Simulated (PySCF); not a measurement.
Input file:

```
{"job": {"kind": "nmr", "xc": "PBE0", "basis": "pcSseg-1"}, "charge": 0, "multiplicity": 1}
C     -2.620501     0.460352    -1.686928
C     -1.831094     0.561603    -0.620506
C     -0.628743    -0.221867    -0.465016
C      0.241958    -0.201023     0.557530
C      0.111463     0.678940     1.764838
Si     1.764214    -1.315024     0.538785
C      3.236387    -0.168070     0.679127
N      4.123483     0.551330     0.770357
H     -3.513287     1.051630    -1.795060
H     -2.395312    -0.219634    -2.492493
H     -2.089414     1.258095     0.164358
H     -0.432732    -0.896429    -1.291009
H     -0.807516     1.257401     1.771168
H      0.143453     0.073446     2.670870
H      0.955214     1.369009     1.807460
H      1.909390    -2.047401    -0.718546
H      1.826039    -2.180328     1.721713
```

Run with:

```sh
OMP_NUM_THREADS=1 python probes_run.py task.json out
```

Geometry: GFN2-xTB.

Theory: PBE0/pcSseg-1, SCF density, gas phase, non-relativistic in PySCF.

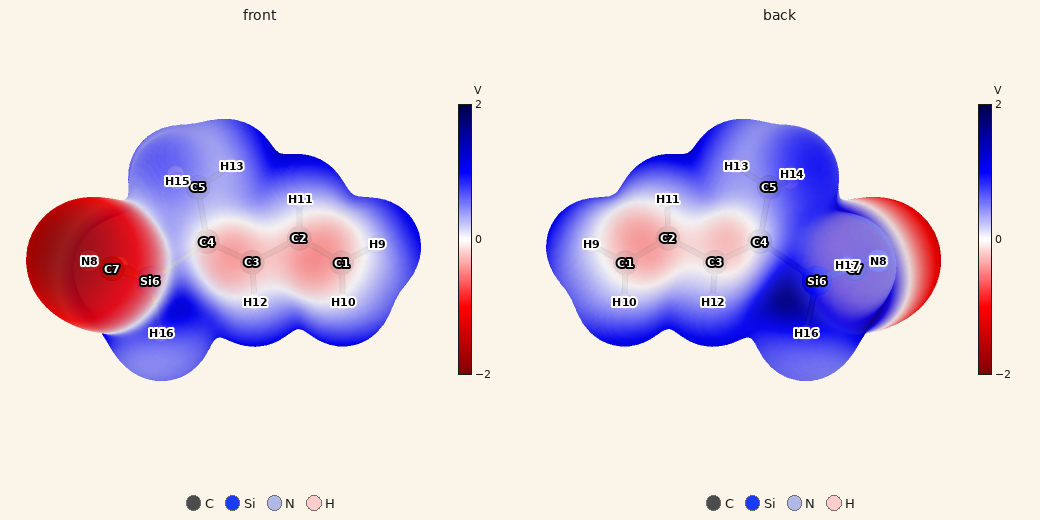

C$_{6}$H$_{9}$NSi (SMILES C=C/C=C(\C)[SiH2]C#N). The molecular electrostatic potential painted on the density surface at 0.002 e/bohr³, seen from the front and from behind; red is negative and blue positive.

**Where is the surface potential most negative and most positive?**

The most negative region (about −1.8 V) lies over N8, the most positive (about +1.6 V) over Si6. N8 is a likely acceptor of a hydrogen bond.

**How polar is the molecule by this calculation?**

Its dipole moment is 4.19 D.

Cost: the PBE0/pcSseg-1 NMR shielding run behind this (17 atoms in its input) took 36 s of wall time on one thread of Arm Neoverse V2, with a peak memory of 0.84 GiB. The host was shared with other jobs, which can slow a run.
